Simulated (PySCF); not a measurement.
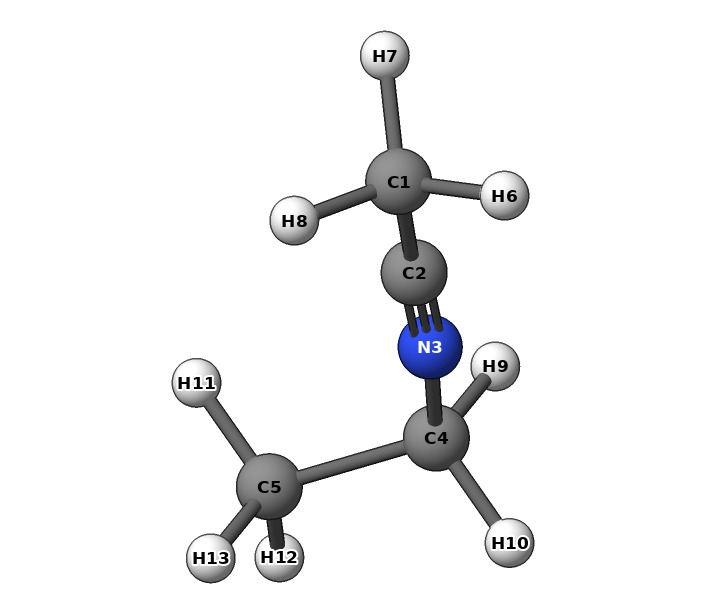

The questions are on ESP-fitted charges. State: charge +1, singlet. The geometry was computed by an optimisation with GFN2-xTB. No frequency run is at hand to confirm it as a minimum. Level of theory: PBE0/pcSseg-1, gas phase (PySCF 2.14.0).

Give the ESP-fitted charges atom by atom.

```tsv
atom	value (e)
C1	−0.57
C2	0.48
N3	−0.13
C4	0.12
C5	−0.26
H6	0.26
H7	0.26
H8	0.26
H9	0.11
H10	0.12
H11	0.11
H12	0.13
H13	0.11
```

Cost: the PBE0/pcSseg-1 NMR shielding run behind this (13 atoms in its input) took 9.7 s (wall time) on one thread of Arm Neoverse V1, with a peak memory of 0.57 GiB. The host was shared with other jobs, which can slow a run.
